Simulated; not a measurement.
# EuO (100): surface energy and levels

Computed with an electronic-structure code (DFT PBE+U, scalar-relativistic, plane waves, PAW, unless a step's input says otherwise).

**1. The structure to begin with**

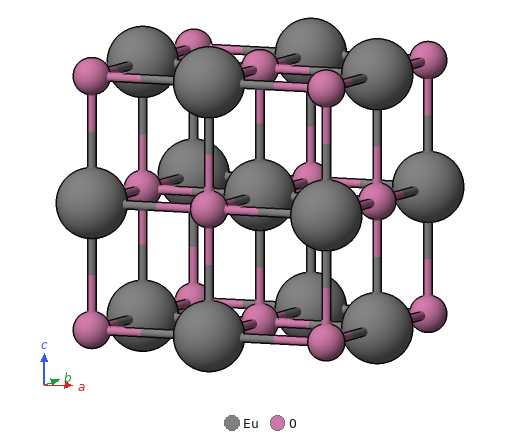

The starting structure, seen slightly off an axis (europium grey, oxygen pink). Atoms on the faces are drawn again on the opposite ones. The cell drawn here is the conventional one, which holds 4 of the cells typed in the input.

Coordinates:

```cif
data_structure
_symmetry_space_group_name_H-M 'Fm-3m'
_symmetry_Int_Tables_number 225
_cell_length_a 5.1757
_cell_length_b 5.1757
_cell_length_c 5.1757
_cell_angle_alpha 90.000
_cell_angle_beta 90.000
_cell_angle_gamma 90.000
_cell_volume 138.65
loop_
_atom_site_label
_atom_site_type_symbol
_atom_site_symmetry_multiplicity
_atom_site_Wyckoff_symbol
_atom_site_fract_x
_atom_site_fract_y
_atom_site_fract_z
_atom_site_occupancy
Eu1 Eu 4 b 0.50000 0.00000 0.00000 1
O1 O 4 a 0.00000 0.00000 0.00000 1
```

It is the result of an earlier relaxation at this level (volume 17.33 Å³/atom; gap on the mesh: 0.39 eV, site moments up to 6.8 μB).

**2. Seeding the f shells in the cell of the plane**

File input.yaml:

```yaml
crystal:
  lattice:
    - [3.6598011195, 0.0, 0.0]
    - [0.0, 3.6598011195, 0.0]
    - [1.8299005597, 1.8299005597, 2.5878701894]
  atoms:
    - { symbol: Eu, position: [0.5, 0.5, 0.0], spin: 7.44 }
    - { symbol: O, position: [0.0, 0.0, 0.0] }
basis:
  ecutwfc: 420
kpoints:
  mp_grid: { grid: [4, 4, 6] }
hamiltonian:
  xc: pbe
  hubbard: { sites: [{ species: Eu, l: f, u_eff: 6.0 }] }
scf:
  occupations: { method: gaussian, width: 0.05 }
output:
  forces: true
  stress: true
  eigenvalues: true
  hubbard: { sites: [{ species: Eu, l: f }] }
  populations: true
magnetization:
  spin_polarized: true
```

On the command line:

```bash
$ dft run input.yaml --threads 4 --pin off --max-ram 10240MiB --backend cpu --events-out ev --progress --plain --runs-dir out
```

Q: Estimate wall time and peak memory on 4 threads of Arm Neoverse V2, shared host.

About 2.6 s, with a peak of 0.39 GiB.
